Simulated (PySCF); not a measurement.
**Geometry relaxation, with input and output: GeH$_{3}$ (charge −1)**

The run: geometry relaxation of GeH$_{3}$, charge −1. Method and program: PBE0-D3(BJ)/def2-SVPD geometry optimisation, gas phase (PySCF 2.14.0).

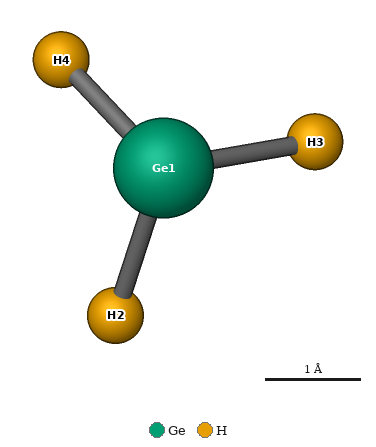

Fig. 1: The starting structure (ball-and-stick view, seen on its broad side; atoms are numbered from 1 in the order of the input). Sticks mark near contacts. Bond lengths as drawn: Ge–H 1.89 to 1.94 Å.

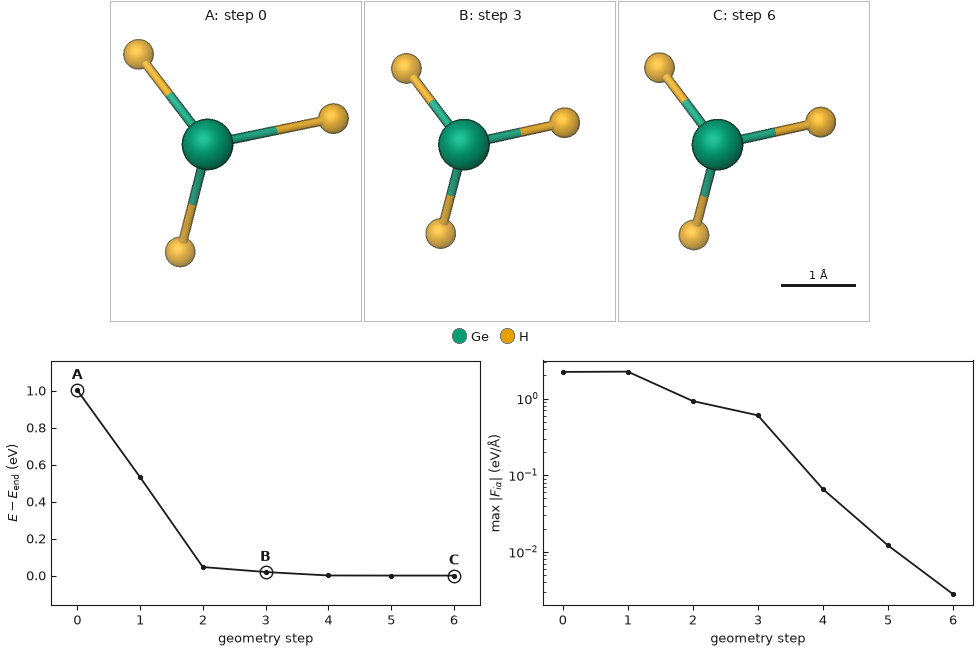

Fig. 2: Frames of the relaxation (ball-and-stick view, seen on its broad side) above the curves, on which the letters mark them (steps are counted from 0).

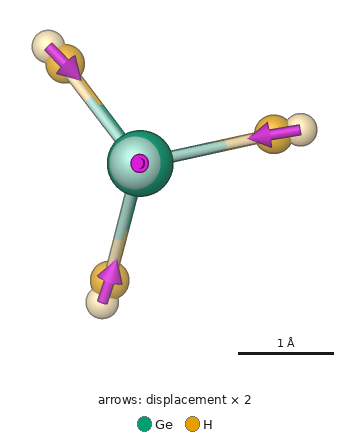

Fig. 3: Start (faint) and end (solid) with the displacements as pink arrows, magnified 2 times (ball-and-stick view, seen on its broad side). The two geometries are laid on each other by the best rigid fit. The energy falls by 1.003 eV in 6 geometry steps. Largest force component: 2.2 eV/Å at the start, 0.0028 eV/Å at the end. The largest move after the best rigid fit is that of H3, 0.29 Å. Largest moves by element: H 0.29 Å, Ge 0.11 Å. Distances before and after: Ge1–H3 1.943 → 1.615 Å, Ge1–H2 1.901 → 1.615 Å, Ge1–H4 1.887 → 1.615 Å. (Atoms are counted from 1 in the order of the input.)

The input that produced these results follows, with the program's output.

**Input**
```
{"job": {"xc": "PBE0", "basis": "def2-SVPD", "d3": "d3bj", "grid": 2, "kind": "geom", "shake": 0.01}, "charge": -1, "multiplicity": 1, "parts": [{"atoms": "0-2", "charge": 0, "multiplicity": 1}, {"atoms": "3-3", "charge": -1, "multiplicity": 1}]}
Ge     0.090284    -0.238364     0.990793
H      1.420974     0.243990    -0.278458
H     -1.255854    -0.519740    -0.381592
H      0.630102    -2.045936     1.029578
```

The first line tells a small driver script what to run in PySCF; the rest is the geometry in Å.

Launched with:
```bash
OMP_NUM_THREADS=1 python <driver script> task.json out
```

**Log**
```
step   0  E = -2078.23242430  max force = 0.043257
step   1  E = -2078.24970480  max force = 0.043637
step   2  E = -2078.26757871  max force = 0.018021
step   3  E = -2078.26856843  max force = 0.011734
step   4  E = -2078.26925572  max force = 0.001280
step   5  E = -2078.26927174  max force = 0.000236
step   6  E = -2078.26927198  max force = 0.000055
optimisation converged
```

**Trajectory as extended XYZ (Å, eV, eV/Å), 7 frames, from step=0 to step=6**
```
4
Properties=species:S:1:pos:R:3:forces:R:3 step=0 energy=-56551.58474
Ge    0.0903   -0.2384    0.9908    0.3996  -1.2930  -2.2244
H     1.4210    0.2440   -0.2785   -1.2586  -0.5399   1.1284
H    -1.2558   -0.5197   -0.3816    1.3648   0.1846   1.2665
H     0.6301   -2.0459    1.0296   -0.5059   1.6483  -0.1705
4
Properties=species:S:1:pos:R:3:forces:R:3 step=1 energy=-56552.05496
Ge    0.0944   -0.2329    0.9969    0.3101  -1.2693  -2.2439
H     1.3455    0.1684   -0.2480   -1.0068  -0.3062   1.0121
H    -1.1511   -0.5487   -0.3427    1.0862   0.2797   1.1845
H     0.5968   -1.9468    0.9541   -0.3894   1.2958   0.0473
4
Properties=species:S:1:pos:R:3:forces:R:3 step=2 energy=-56552.54134
Ge    0.1029   -0.2660    0.9346   -0.0457  -0.4057  -0.9267
H     1.2531    0.1093   -0.2016   -0.3035  -0.0621   0.3365
H    -1.0327   -0.5557   -0.2808    0.4429   0.1491   0.5325
H     0.5622   -1.8477    0.9080   -0.0938   0.3186   0.0577
4
Properties=species:S:1:pos:R:3:forces:R:3 step=3 energy=-56552.56827
Ge    0.0999   -0.2906    0.8790    0.0169   0.2628   0.6034
H     1.2124    0.0968   -0.1809    0.2680   0.0894  -0.2403
H    -0.9745   -0.5486   -0.2411   -0.3678  -0.0857  -0.3678
H     0.5476   -1.8177    0.9033    0.0828  -0.2666   0.0047
4
Properties=species:S:1:pos:R:3:forces:R:3 step=4 energy=-56552.58697
Ge    0.1013   -0.2835    0.8958   -0.0254  -0.0147  -0.0642
H     1.2361    0.1077   -0.1891   -0.0327  -0.0170   0.0204
H    -1.0076   -0.5493   -0.2576    0.0658   0.0087   0.0535
H     0.5557   -1.8349    0.9112   -0.0078   0.0231  -0.0097
4
Properties=species:S:1:pos:R:3:forces:R:3 step=5 energy=-56552.58741
Ge    0.1001   -0.2827    0.8962    0.0006  -0.0056  -0.0121
H     1.2318    0.1051   -0.1890   -0.0017   0.0007   0.0044
H    -1.0006   -0.5499   -0.2554    0.0015   0.0024   0.0054
H     0.5542   -1.8325    0.9085   -0.0004   0.0026   0.0024
4
Properties=species:S:1:pos:R:3:forces:R:3 step=6 energy=-56552.58741
Ge    0.1001   -0.2832    0.8952    0.0006   0.0009   0.0028
H     1.2322    0.1053   -0.1887   -0.0001  -0.0004  -0.0008
H    -1.0011   -0.5496   -0.2552   -0.0002  -0.0006  -0.0014
H     0.5543   -1.8326    0.9090   -0.0003   0.0000  -0.0007
```

**Key numbers**

- outcome: converged
- total energy: −2078.269272 hartree
- point group: C3v
- hardware: 1 CPU thread, shared host
- wall time: 6.6 s
- peak memory: 0.3 GiB

Hardware: one thread of Arm Neoverse V1. The machine was shared with other jobs.
